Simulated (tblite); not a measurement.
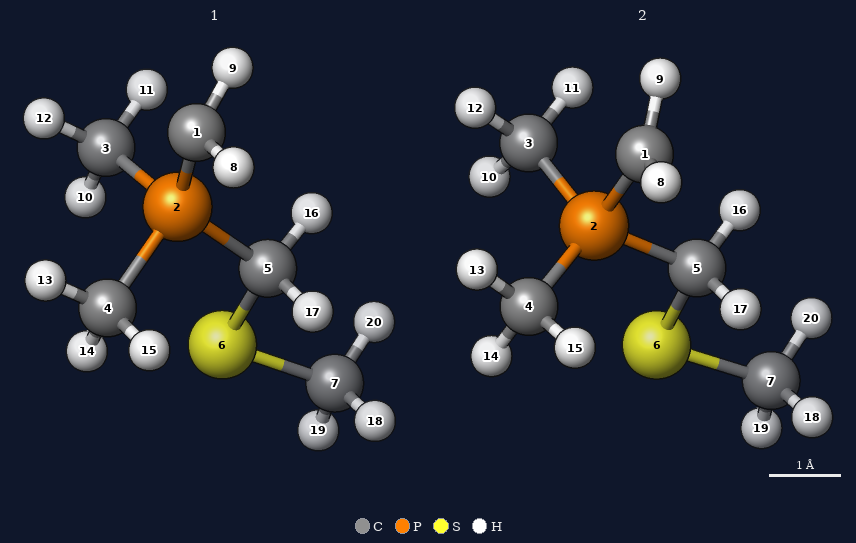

Two geometries of C$_{5}$H$_{13}$PS, drawn at one scale. One is the start of a relaxation, the other its converged end. A ball-and-stick model, seen from a free direction.

Theory: GFN2-xTB geometry optimisation, gas phase in tblite. 

Which geometry has the lower energy?

Answer. Structure 1 is the relaxed one. The largest move after the best rigid fit is that of C1, 0.56 Å. By element the largest moves are C 0.56 Å, P 0.45 Å, H 0.44 Å, S 0.09 Å. Some distances before and after: P2–S6 2.841 → 3.179 Å, P2–C5 1.752 → 1.893 Å, P2–C3 1.736 → 1.818 Å, C1–P2 1.753 → 1.698 Å. Bond angles that change, for instance: C1–P2–C5 100.1° → 128.6°, C4–P2–C5 117.0° → 100.4°, C3–P2–C5 116.1° → 100.4°. After 63 geometry steps the energy has fallen by 44.1 kcal/mol. Cost: 0.84 s on 1 thread of AMD EPYC 7R43 64-Core Processor (shared host).
